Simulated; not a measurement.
# Calculations on C2H6Zn and related structures

**1. Relaxation**

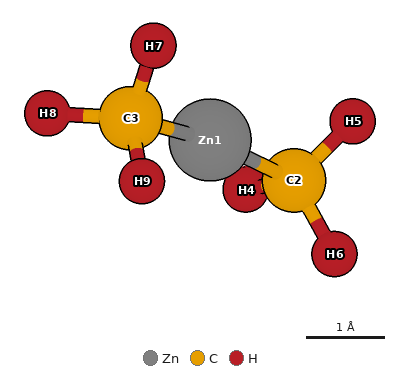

C₂H₆Zn, before the relaxation. A ball-and-stick model, seen from a free direction.



These are results of RKS PBE0-D4/def2-TZVP, not measurements.

Input file:
```yaml
crystal:
  periodic: [false, false, false]
  atoms:
    - {symbol: Zn, position_ang: [0.259400, -0.429129, 0.475766]}
    - {symbol: C, position_ang: [1.160208, 1.000303, 1.454490]}
    - {symbol: C, position_ang: [-0.480996, -2.025190, -0.370760]}
    - {symbol: H, position_ang: [1.763379, 1.616481, 0.780514]}
    - {symbol: H, position_ang: [0.432890, 1.657960, 1.939699]}
    - {symbol: H, position_ang: [1.826089, 0.612207, 2.229473]}
    - {symbol: H, position_ang: [-1.571435, -2.041318, -0.283418]}
    - {symbol: H, position_ang: [-0.235583, -2.052470, -1.436955]}
    - {symbol: H, position_ang: [-0.097953, -2.944959, 0.078552]}
basis:
  gaussian: {orbitals: def2-TZVP}
hamiltonian: {xc: pbe0, dispersion: d4}
relax: {f_tol: 0.005, max_steps: 200}
```

Run as
```bash
dft run in.yaml --threads 8 --pin off --events-out ev --progress --plain --max-ram 19148MiB
```

> Predict the outcome.

Over 4 geometry steps the energy falls by 2.20 kJ/mol. The largest force component goes from 0.27 to 0.0018 eV/Å. Zn1 moves most after the best rigid fit: 0.13 Å. By element the largest moves are Zn 0.13 Å, H 0.05 Å, C 0.01 Å. Some distances before and after: Zn1–C2 1.953 → 1.942 Å. Among the angles between lasting bonds that change: C2–Zn1–C3 172.2° → 180.0°. Cost: 6 s on 8 threads of Arm Neoverse V2, with other jobs on the host.

History of the run:

| step | E − E(0), kJ/mol | largest force component, eV/Å |
| --- | --- | --- |
| 0 | 0.00 | 0.2727 |
| 1 | -1.87 | 0.0969 |
| 2 | -2.12 | 0.0281 |
| 3 | -2.20 | 0.0035 |
| 4 | -2.20 | 0.0018 |

Final geometry:

```xyz
9

Zn    0.3394   -0.5116    0.5407
C     1.1579    0.9966    1.4508
C    -0.4788   -2.0201   -0.3692
H     1.7383    1.6091    0.7556
H     0.4009    1.6389    1.9090
H     1.8330    0.6604    2.2424
H    -1.5677   -1.9947   -0.2742
H    -0.2371   -2.0159   -1.4355
H    -0.1299   -2.9687    0.0479
```

After the run, drawn alike:

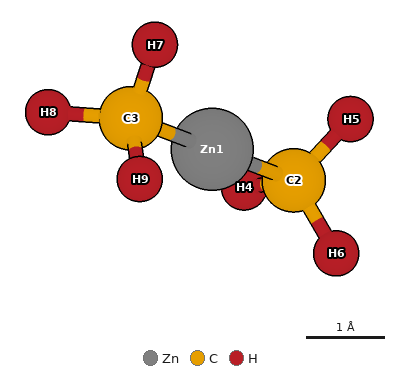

**2. Relaxation**

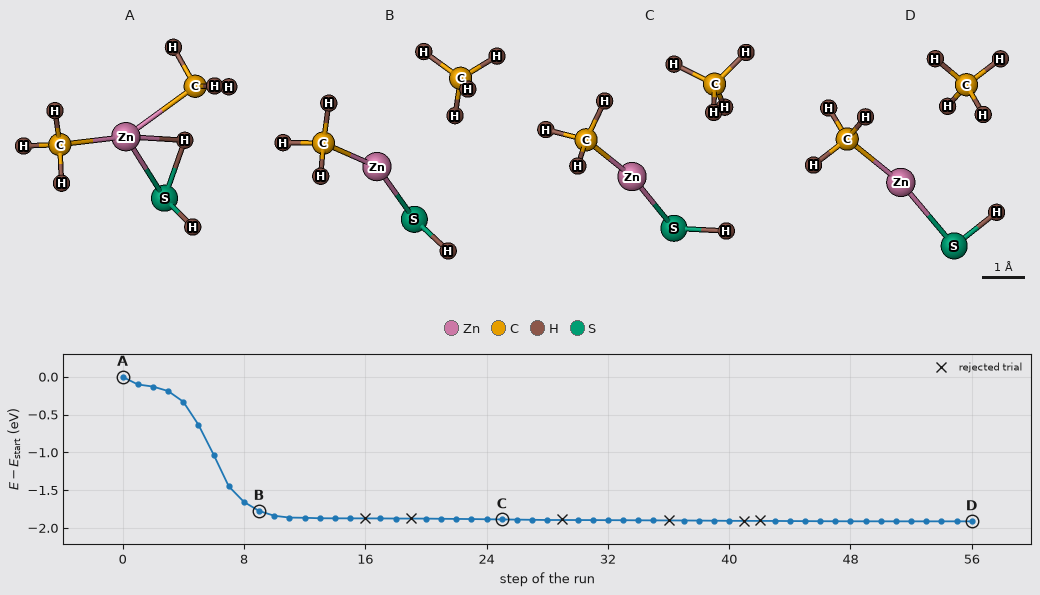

Frames of a relaxation of C₂H₈SZn, marked on the history of the run. The picture is a ball-and-stick view, seen at a tilt.

Theory: RKS PBE-D4/6-31G.

The input:
```yaml
crystal:
  periodic: [false, false, false]
  atoms:
    - {symbol: Zn, position_ang: [-0.220207, -0.276833, -0.046975]}
    - {symbol: C, position_ang: [0.908037, 1.195018, 0.969687]}
    - {symbol: C, position_ang: [-0.462614, -2.189905, -0.298270]}
    - {symbol: H, position_ang: [-0.218823, 1.563380, -0.015108]}
    - {symbol: S, position_ang: [-1.431583, 1.675013, -1.086355]}
    - {symbol: H, position_ang: [1.916049, 0.944356, 0.626171]}
    - {symbol: H, position_ang: [0.867520, 2.286681, 1.044131]}
    - {symbol: H, position_ang: [0.771984, 0.817718, 1.988360]}
    - {symbol: H, position_ang: [-1.479639, -2.470447, -0.015202]}
    - {symbol: H, position_ang: [-0.326198, -2.446495, -1.351292]}
    - {symbol: H, position_ang: [0.239197, -2.776093, 0.297026]}
    - {symbol: H, position_ang: [-0.563623, 1.677707, -2.112171]}
basis:
  gaussian: {orbitals: 6-31G}
hamiltonian: {xc: pbe, dispersion: d4}
relax: {f_tol: 0.01, max_steps: 60, escape_saddle: false}
```

Command:
```bash
dft run in.yaml --threads 8 --pin off --events-out ev --progress --plain --max-ram 19148MiB
```

What happens along the run?

Answer. The largest move after the best rigid fit is that of S5, 1.49 Å. Largest moves by element: S 1.49 Å, Zn 1.12 Å, H 1.11 Å, C 0.26 Å. Near-neighbour distances that change, for instance: H4–S5 1.622 → 3.423 Å, Zn1–C2 2.115 → 2.917 Å, Zn1–H4 1.840 → 2.613 Å, C2–H4 1.541 → 1.102 Å. New bonds form, among them: C2–H4 (1.54 → 1.10 Å). Bonds break, among them: H4–S5 (1.62 → 3.42 Å), Zn1–C2 (2.11 → 2.92 Å), Zn1–H4 (1.84 → 2.61 Å). Bond angles that change, for instance: C3–Zn1–S5 130.4° → 169.9°, Zn1–S5–H12 90.3° → 99.7°, H7–C2–H8 106.0° → 109.6°. The energy falls by 1.912 eV in 50 accepted moves (56 points after the start). The largest force component goes from 1.4 to 0.0045 eV/Å. The line search rejected the trial steps at points 16, 19, 29, 36, 41, 42 of the run, counted from 0. The forces were under the threshold at step 17 (counted from 0), but the run went on from there. Cost: 48 s on 8 threads of Arm Neoverse V2, on a shared host. From step 0 to 9: H7 moves most (0.82 Å), energy −1.774 eV. From step 9 to 25: H6 moves most (0.70 Å), energy −0.112 eV. From step 25 to 56: H atoms move most (0.88 Å), energy −0.025 eV.

```tsv
step	E − E(0), eV	largest force component, eV/Å	note
0	0.0000	1.3606	
1	-0.1004	0.4748	
2	-0.1283	0.3822	
3	-0.1875	0.5472	
4	-0.3287	0.9218	
5	-0.6331	1.2804	
6	-1.0285	1.3394	
7	-1.4483	0.8676	
8	-1.6543	0.4025	
9	-1.7739	0.3438	
10	-1.8377	0.1322	
12	-1.8644	0.2420	
15	-1.8720	0.0180	
17	-1.8729	0.0055	
20	-1.8754	0.0717	
22	-1.8794	0.1426	
25	-1.8861	0.2587	
27	-1.8912	0.0333	
29	-1.8772	0.6305	rejected
32	-1.8958	0.0763	
34	-1.8977	0.0757	
37	-1.9004	0.0232	
39	-1.9031	0.0772	
41	-1.9007	0.2775	rejected
44	-1.9077	0.0820	
46	-1.9098	0.0261	
49	-1.9111	0.0218	
51	-1.9115	0.0165	
54	-1.9116	0.0256	
56	-1.9116	0.0045
```

Limits of the set-up: the basis has no polarisation functions, which atoms past neon need.

**3. Reaction**

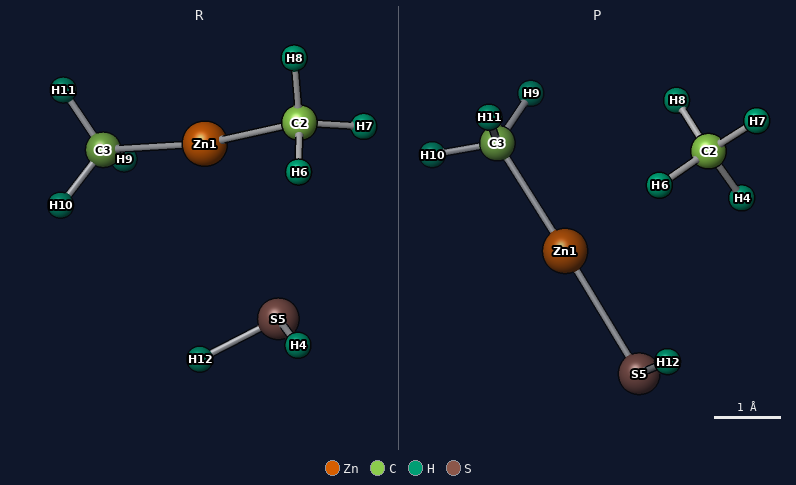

Reactant (R) and product (P) of one elementary step of C₂H₈SZn. The picture is a ball-and-stick view, seen at a tilt.

Stationary points at PBE0-D4/def2-TZVP, single-point energies with PBE0-D4, CCSD(T), r2SCAN-D4 (def2-TZVPP where no basis is named). The energies are electronic, without zero-point or thermal terms, and both ends are the minima reached downhill from the saddle, with any fragments still in contact.

R:
```xyz
12

Zn    0.2365   -0.4196    0.4957
C     1.1455    1.0190    1.4532
C    -0.5195   -2.0243   -0.3202
H    -0.3165    2.2836   -1.4759
S    -1.3574    1.4687   -1.2451
H     1.7806    1.5993    0.7767
H     0.4217    1.7084    1.8979
H     1.7814    0.6405    2.2575
H    -1.6119   -2.0124   -0.2616
H    -0.2471   -2.0912   -1.3780
H    -0.1705   -2.9379    0.1678
H    -1.1428    0.7660   -2.3680
```

P:
```xyz
12

Zn   -0.9581   -0.4816   -1.1787
C     0.9002    1.3182    1.1631
C    -0.4627   -2.1117   -0.2622
H     0.0269    1.8673    0.8102
S    -1.5631    1.3197   -2.2445
H     1.5770    1.1228    0.3305
H     1.4202    1.9144    1.9124
H     0.5869    0.3740    1.6085
H    -1.0373   -2.2255    0.6594
H    -0.6461   -2.9835   -0.8935
H     0.5987   -2.0917   -0.0050
H    -0.4426    1.9778   -1.9002
```

Question: What is the transition state like, and how high is the barrier?

Answer: Counted by bonded pieces, R holds C₂H₆Zn + H₂S and P holds CH₄ + CH₄SZn. From R over the saddle to P, bonds form: Zn1–S5 (3.02 → 2.52 → 2.18 Å), C2–H4 (3.51 → 1.54 → 1.09 Å). Bonds break: Zn1–C2 (1.95 → 2.11 → 3.49 Å), H4–S5 (1.34 → 1.62 → 3.49 Å). The saddle has one imaginary mode, 1146i cm⁻¹. With PBE0-D4 the barrier is 18.5 kcal/mol from R and 46.0 kcal/mol from P, and P lies 27.5 kcal/mol below R.

```tsv
level	barrier from R (kcal/mol)	barrier from P (kcal/mol)	P less R (kcal/mol)
PBE0-D4	18.5	46.0	−27.5
CCSD(T)	23.5	50.2	−26.7
r2SCAN-D4	17.2	44.9	−27.7
```

Saddle geometry:

```xyz
12

Zn   -0.2202   -0.2768   -0.0470
C     0.9080    1.1950    0.9697
C    -0.4626   -2.1899   -0.2983
H    -0.2188    1.5634   -0.0151
S    -1.4316    1.6750   -1.0864
H     1.9160    0.9444    0.6262
H     0.8675    2.2867    1.0441
H     0.7720    0.8177    1.9884
H    -1.4796   -2.4704   -0.0152
H    -0.3262   -2.4465   -1.3513
H     0.2392   -2.7761    0.2970
H    -0.5636    1.6777   -2.1122
```

The saddle point in the same view, with dashed sticks for the bonds that form or break:

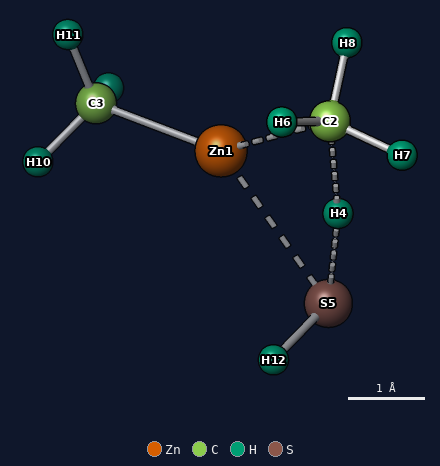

Limits of the set-up: the start holds two separate molecules, 3.0 Å apart at their closest, whose relative position is a soft coordinate.

**4. Path**

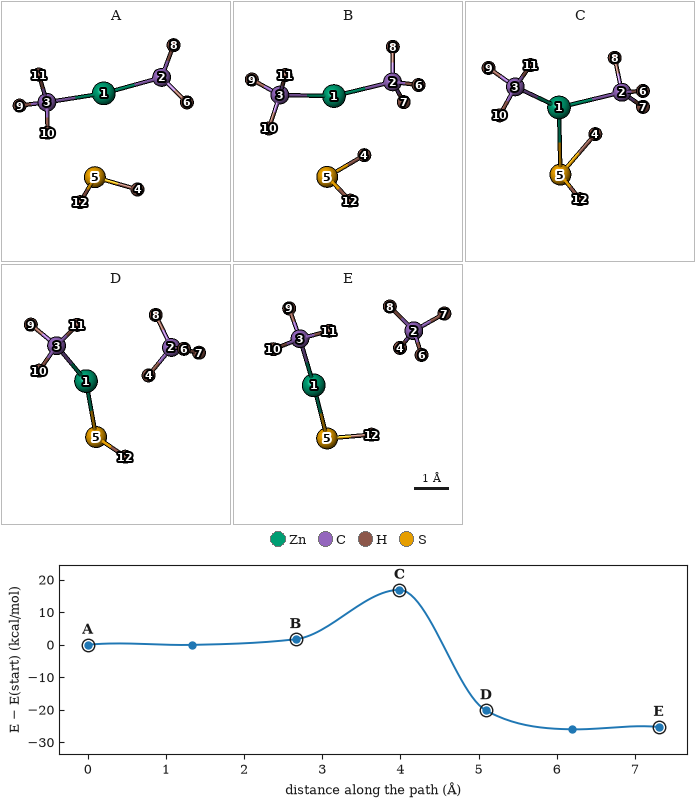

NEB run on C$_{2}$H$_{8}$SZn, made up at the start of C$_{2}$H$_{6}$Zn and H₂S. Images are numbered from 0 (start) to 6 (end). Frames A to E are images 0, 2, 3, 4, 6. The picture is a ball-and-stick view, seen at a tilt.

These are results of RKS PBE0-D4/def2-SVP, not measurements.

The input:
```yaml
crystal:
  periodic: [false, false, false]
  atoms:
    - {symbol: Zn, position_ang: [0.259400, -0.429129, 0.475766]}
    - {symbol: C, position_ang: [1.160208, 1.000303, 1.454490]}
    - {symbol: C, position_ang: [-0.480996, -2.025190, -0.370760]}
    - {symbol: H, position_ang: [-0.408697, 2.320324, -1.393687]}
    - {symbol: S, position_ang: [-1.423882, 1.473906, -1.161853]}
    - {symbol: H, position_ang: [1.763379, 1.616481, 0.780514]}
    - {symbol: H, position_ang: [0.432890, 1.657960, 1.939699]}
    - {symbol: H, position_ang: [1.826089, 0.612207, 2.229473]}
    - {symbol: H, position_ang: [-1.571435, -2.041318, -0.283418]}
    - {symbol: H, position_ang: [-0.235583, -2.052470, -1.436955]}
    - {symbol: H, position_ang: [-0.097953, -2.944959, 0.078552]}
    - {symbol: H, position_ang: [-1.223320, 0.811985, -2.311822]}
basis:
  gaussian: {orbitals: def2-SVP}
hamiltonian: {xc: pbe0, dispersion: d4}
neb:
  images: 5
  climbing: true
  max_iterations: 40
  initial_path: idpp
  final_atoms:
    - {symbol: Zn, position_ang: [-1.020325, -0.471695, -1.129480]}
    - {symbol: C, position_ang: [0.952947, 1.307697, 1.132618]}
    - {symbol: C, position_ang: [-0.455180, -2.111927, -0.273484]}
    - {symbol: H, position_ang: [0.054762, 1.852805, 0.841380]}
    - {symbol: S, position_ang: [-1.705471, 1.341155, -2.124917]}
    - {symbol: H, position_ang: [1.581804, 1.134845, 0.258474]}
    - {symbol: H, position_ang: [1.509651, 1.896445, 1.861107]}
    - {symbol: H, position_ang: [0.676113, 0.352162, 1.578143]}
    - {symbol: H, position_ang: [-0.973611, -2.248633, 0.677853]}
    - {symbol: H, position_ang: [-0.666085, -2.974444, -0.908867]}
    - {symbol: H, position_ang: [0.619179, -2.084271, -0.078329]}
    - {symbol: H, position_ang: [-0.573685, 2.005960, -1.834497]}
```

Run as
```bash
dft run in.yaml --threads 8 --pin off --events-out ev --progress --plain --max-ram 19148MiB
```

Question: Describe the mechanism and the energy profile.

Answer: Breaking: H4–S5 (1.34 → 1.62 at the top → 3.49 Å), Zn1–C2 (1.95 → 2.12 at the top → 3.49 Å). Forming: C2–H4 (3.51 → 1.55 at the top → 1.09 Å), Zn1–S5 (3.02 → 2.52 at the top → 2.18 Å). Forward barrier 16.9 kcal/mol, backward barrier 42.1 kcal/mol, with image 3 at the top; the reaction energy is −25.3 kcal/mol. Image 5 lies below both ends, at −26.0 kcal/mol, so an end isn't at the bottom of its valley. The band converged in 20 iterations. The largest component of the band force went from 3.2 to 0.044 eV/Å. The climbing image converged on the top of the path. The largest force component is 0.30 eV/Å at the start and 0.29 eV/Å at the end; unless such forces sit on atoms held in place, that end is no minimum, and the barrier measured from it can be far off.

Limits of the set-up: the start holds two separate molecules, 3.0 Å apart at their closest, whose relative position is a soft coordinate.

Cost: 2.3 min on 8 threads of Arm Neoverse V2, on a shared host.
